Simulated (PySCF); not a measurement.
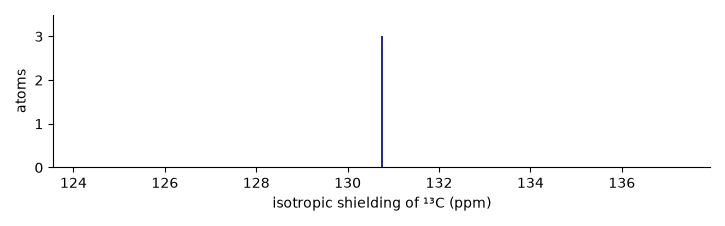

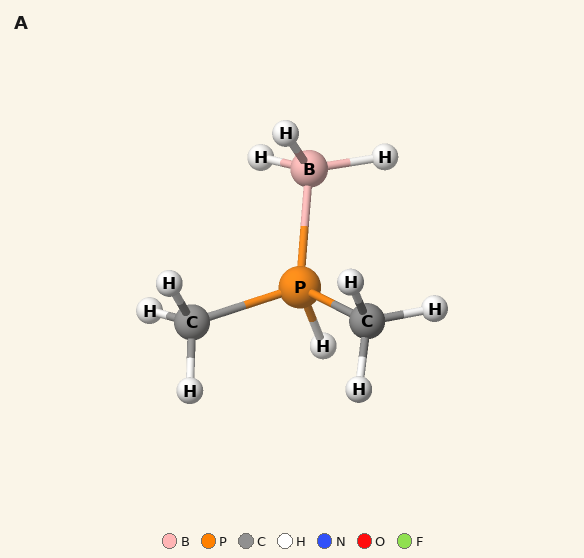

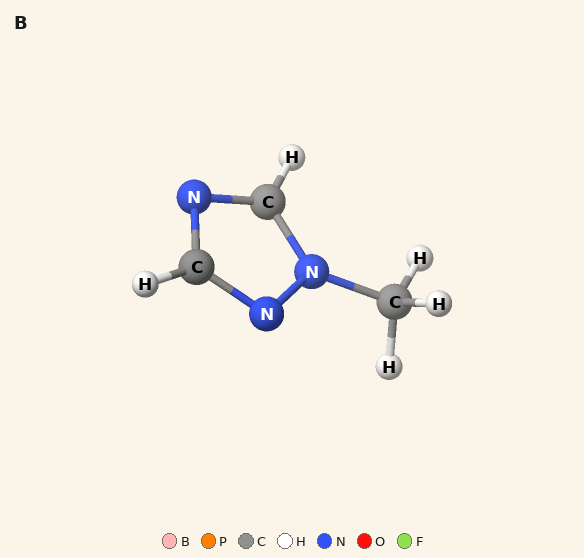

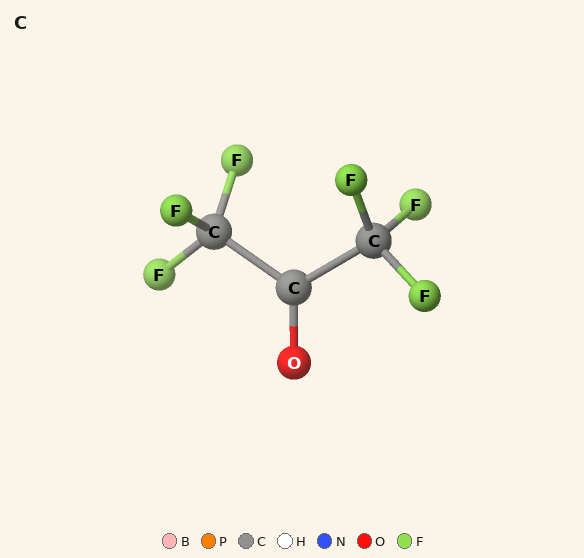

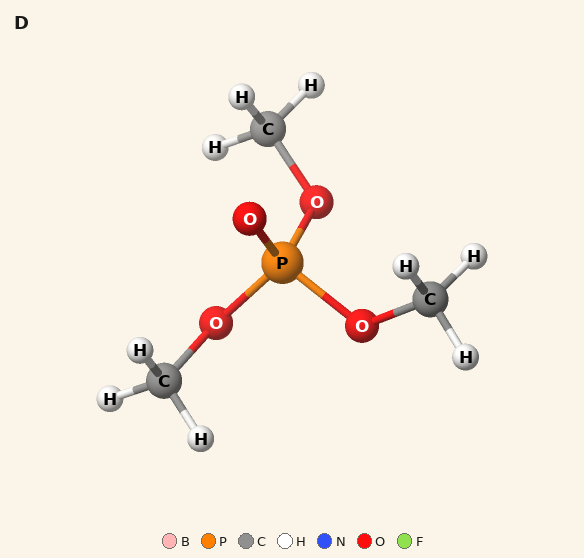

The sticks are computed shieldings of one of the molecules, for one fixed geometry (PBE0-D3(BJ)/def2-SVP) without averaging over rotations. Low shielding means a high chemical shift. Method: GIAO ωB97X-D/pcSseg-1 NMR shielding, non-relativistic, IEF-PCM chloroform (PySCF 2.14.0).

Match the spectrum to a structure.

Answer. D, `COP(=O)(OC)OC`. Its 3 C atoms give lines at 130.7 (3 atoms) ppm.

Time and hardware: 4 timed runs behind this (wB97X-D/pcSseg-1 NMR shielding; inputs of 10 to 17 atoms) took 11 to 46 s of wall time each, on one thread (processor not recorded).
